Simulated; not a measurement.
# Which axis? Three views of SiGe

SiGe in the hexagonal space group P6₃/mmc, a = 3.561 Å and c = 6.407 Å. This is the relaxed structure, by PBEsol.

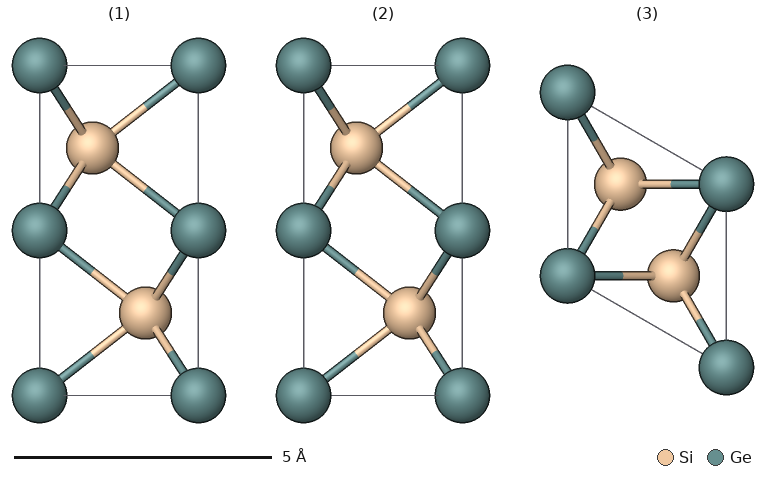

## Read from the plot

1. Which panel looks down c?

## Answers

1. Panel (3). Down c the outline of a hexagonal cell is a rhombus with angles of 60° and 120°, 3.56 Å on a side. The other two show rectangles of 3.08 by 6.41 Å, since a and b make an angle of 120° and so one of them is seen foreshortened.

Atoms that lie behind one another merge in such a view: the 14 balls drawn show at 8 places down a, 8 places down b and 6 places down c.

This arrangement was built for the calculation; it isn't taken from a measured crystal.

Cost of the run (cell relaxation, PBEsol, SiGe, 4 atoms, k-mesh 12×12×6, cutoff 420 eV): 7.4 s of wall time on 4 threads of Arm Neoverse V2, shared host.
